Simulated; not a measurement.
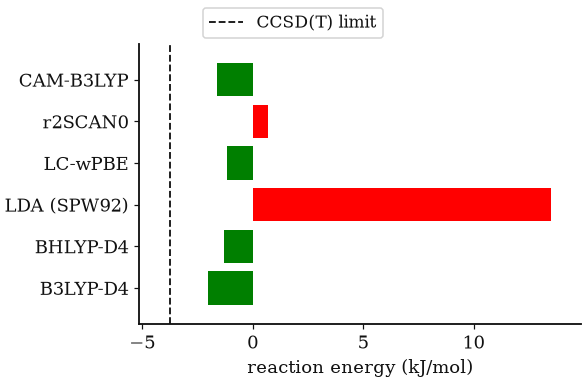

Electronic reaction energy of BH₃SO₂ (OB(O)S) + CH₅AlBN ([BH2][Al]1[CH2][NH]1) → B₂H₄SO (BB(O)S) + CH₄AlNO ([OH][Al]1[CH2][NH]1) (SMILES in brackets) at several levels (functionals in def2-TZVPP unless a basis is named), isolated molecules at PBE0-D4 triple-zeta geometries, minima by their frequencies, no zero-point or thermal terms. The line is frozen-core CCSD(T) at the basis limit (MP2 extrapolated from triple and quadruple zeta, plus CCSD(T) less MP2 in a smaller set). No dispersion term is added to CAM-B3LYP, r2SCAN0 and LC-wPBE.

**What range do the values span, the line included?**

From −3.8 kJ/mol (CCSD(T) limit) to 13.5 kJ/mol (LDA (SPW92)).

**Give the values.**

| level | kJ/mol | less CCSD(T) limit |
| --- | --- | --- |
| CAM-B3LYP | −1.6 | 2.1 |
| r2SCAN0 | 0.7 | 4.5 |
| LC-wPBE | −1.1 | 2.6 |
| LDA (SPW92) | 13.5 | 17.2 |
| BHLYP-D4 | −1.3 | 2.4 |
| B3LYP-D4 | −2.0 | 1.7 |
| CCSD(T) limit | −3.8 | 0.0 |
